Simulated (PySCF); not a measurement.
## Electronic structure of C6H7NO in real space

Input

```
{"job": {"xc": "PBE0", "basis": "pcSseg-1", "kind": "nmr", "pop": true}, "charge": 0, "multiplicity": 1}
N      2.657853     0.005085     1.560969
C      1.923152     0.190469     0.705230
C      0.986694     0.402910    -0.371001
C      0.262086    -0.909558    -0.751529
C     -0.977101    -0.977259     0.153040
C     -1.316489     0.476926     0.404030
O     -1.267750     1.297999    -0.730827
C     -0.148672     1.304771     0.103475
H      1.522741     0.831784    -1.223183
H      0.908372    -1.777747    -0.632547
H     -0.049490    -0.842128    -1.793574
H     -1.794119    -1.517058    -0.323305
H     -0.747093    -1.452740     1.108051
H     -2.046782     0.742193     1.157500
H      0.082184     2.232342     0.611759
```

Launched as:

```sh
OMP_NUM_THREADS=1 python ens_run.py task.json out
```

Geometry: GFN2-xTB.

All numbers below come from PBE0/pcSseg-1, SCF density, gas phase, non-relativistic in PySCF.

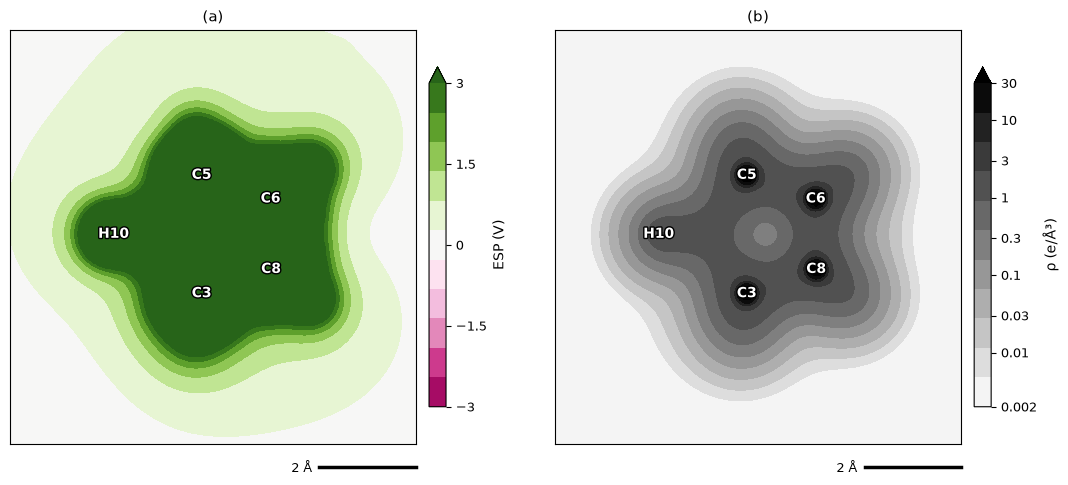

Figure 1. (a) electrostatic potential; (b) total electron density on the plane of atoms C5, C6 and C8.

Question: What does the map show?

Answer: The plane passes through C and H nuclei.
C–C (1.46 Å): the density is about 1.7 e/Å³ at the midpoint.
C–C (1.51 Å): ρ is about 1.7 e/Å³ halfway.
The potential has no marked negative region in this plane.

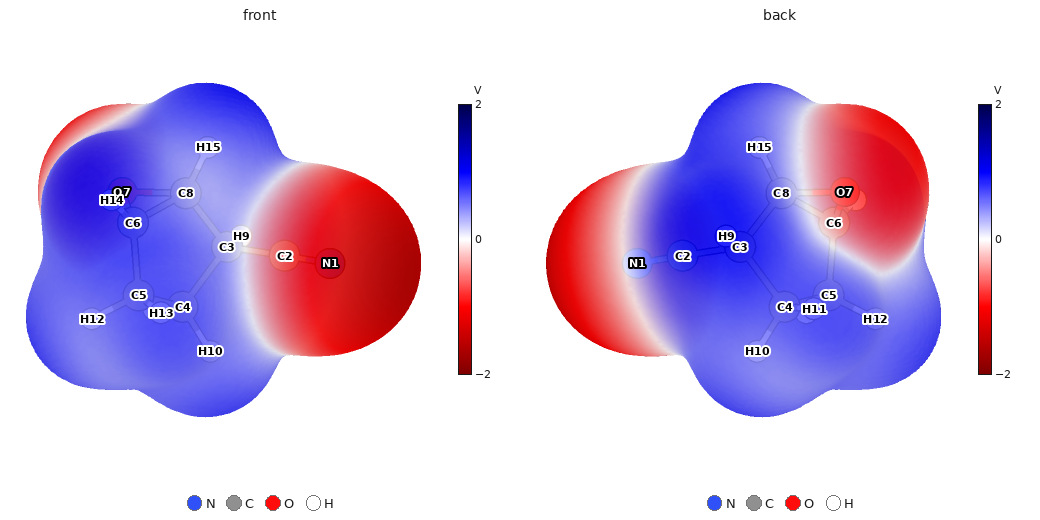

Figure 2. The molecular electrostatic potential painted on the density surface at 0.001 e/bohr³, seen from the front and from behind; the colour scale runs from red (negative) to blue (positive).

Question: Describe the electrostatic potential map.

Answer: The most negative region (about −1.6 V) lies over N1, the most positive (about +1.0 V) over H9. N1 is a likely acceptor of a hydrogen bond.

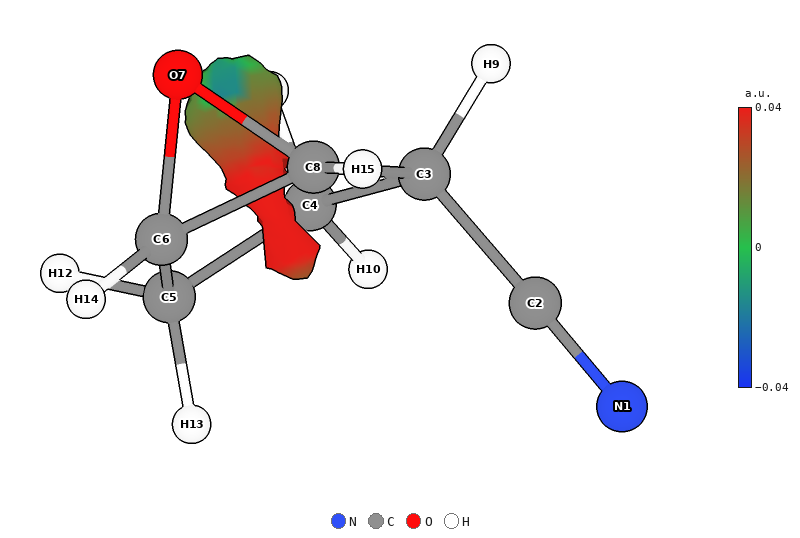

Figure 3. Non-covalent interaction (NCI) plot: the surface where the reduced density gradient is 0.6, for densities under 0.05 a.u., coloured by sign(λ₂)ρ; seen from one side.

Question: What holds or crowds the atoms apart from the covalent bonds?

Answer: Inside the ring or cage of C3, C4, C5, C6, O7 and C8: steric crowding (red).

The PBE0/pcSseg-1 NMR shielding run behind this (15 atoms in its input) took 77 s of wall time on one thread of Intel Xeon at 2.5 GHz, with a peak memory of 0.84 GiB. The host was shared with other jobs, which can slow a run.
